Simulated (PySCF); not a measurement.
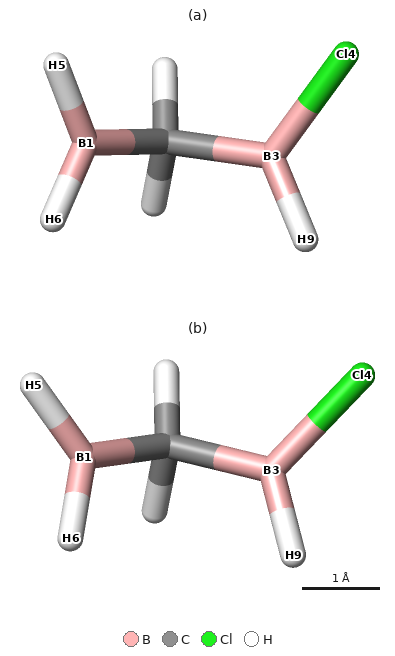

The structure of CH$_{5}$B$_{2}$Cl before (top) and after (bottom) a relaxation, at one scale.

A stick model, seen at a tilt.

The start comes from GFN2-xTB. Its atoms were then displaced at random by about 0.01 Å.

Method: PBE0-D3(BJ)/def2-SVP geometry optimisation, gas phase in PySCF 2.14.0, density-fitted response routines. 

Q: What changed between the two?

A: An H atom moves most after the best rigid fit: 0.36 Å. By element the largest moves are H 0.36 Å, Cl 0.30 Å, C 0.13 Å, B 0.03 Å. Some distances before and after: C–H 1.074 → 1.109 Å, B–H 1.178 → 1.210 Å, B–Cl 1.728 → 1.754 Å, B–C 1.540 → 1.558 Å. Bond angles that change, for instance: B–C–H 110.7° → 104.3°, B–C–H 108.0° → 103.4°, B–C–H 109.9° → 114.0°. The energy falls by 6.30 kJ/mol in 11 geometry steps. Cost: 25 s on 1 thread of Arm Neoverse V1, on a shared host.
